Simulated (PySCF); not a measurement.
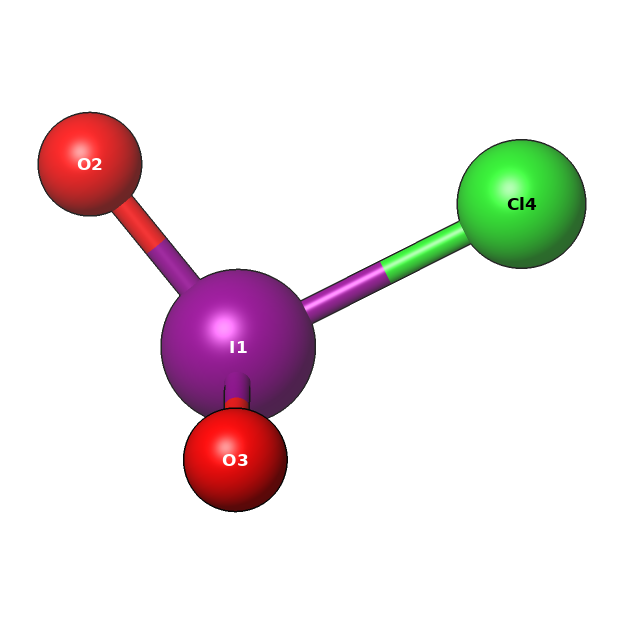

The atoms are numbered. The geometry was computed by an optimisation with PBE0/def2-TZVP with core potentials.

Give the bond lengths.

```tsv
bond	length (Å)
I1–O2	1.757
I1–O3	1.757
I1–Cl4	2.367
```

Time and hardware: the calculation behind this (4 atoms in its input) took 1.7 min of wall time on 2 threads of AMD EPYC 7R43 (Zen 3). The host was shared, so the time is rough.
